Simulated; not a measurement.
# Which axis? Three views of SnO

SnO, hexagonal, space group P6₃/mmc (No. 194), with a = 3.380 Å and c = 6.419 Å. This is the relaxed structure, by PBEsol.

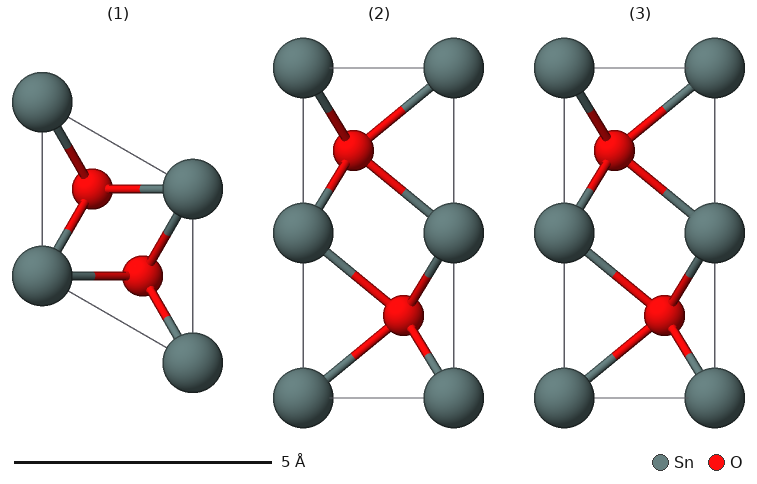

## Questions

1. Which panel looks down c?

## Answers

1. Panel (1). Down c the outline of a hexagonal cell is a rhombus with angles of 60° and 120°, 3.38 Å on a side. The other two show rectangles of 2.93 by 6.42 Å, since a and b make an angle of 120° and so one of them is seen foreshortened.

Atoms that lie behind one another merge in such a view: the 14 balls drawn show at 8 places down a, 8 places down b and 6 places down c.

This arrangement was built for the calculation; it isn't taken from a measured crystal.

The run (cell relaxation, PBEsol, SnO, 4 atoms, k-mesh 12×12×6, cutoff 1142.9 eV) took 31 s on 4 threads of Arm Neoverse V2, shared host.
